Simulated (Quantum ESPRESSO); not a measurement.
# Electron bands of SiO

A single layer of SiO with a rectangular cell, 2.2 Å from its lowest to its highest nuclei; a = 4.063 Å and b = 2.721 Å in the plane. The bands below were calculated in Quantum ESPRESSO with the PBE functional (a plane-wave cutoff of 980 eV). Dots are the computed points. Zero is the top of the valence band.

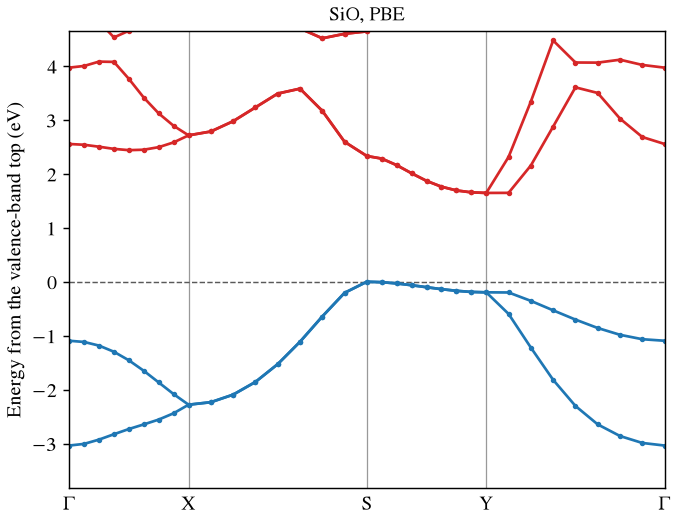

On the lines shown, the highest filled state is at S, the lowest empty one at Y. The gap between them is 1.65 eV and indirect; the smallest vertical gap is 1.84 eV, at Y. The top valence bands (2 of them) reach down to −3.0 eV. Gaps from PBE tend to fall short of measured ones, often by a third or more.

```
point  highest filled (eV)  lowest empty (eV)  difference (eV)
    Γ                −1.09               2.55             3.65
    X                −2.28               2.71             4.99
    S                 0.00               2.33             2.33
    Y                −0.20               1.65             1.84
```

Measured cost of this study's runs, whether or not they are used above (Quantum ESPRESSO's pw.x, PBE, SiO, 4 atoms, cutoff 72 Ry), all on 4 MPI ranks of Arm Neoverse V2, shared host:

| run | k-mesh | wall time |
| --- | --- | --- |
| SCF | 8×12×1 | 25 s |
| bands at fixed density | – | 9.1 s |

Each time is that of one step. Some steps read the files of earlier runs, which need not all be listed here.

[This study's Quantum ESPRESSO runs used version 7.5.]
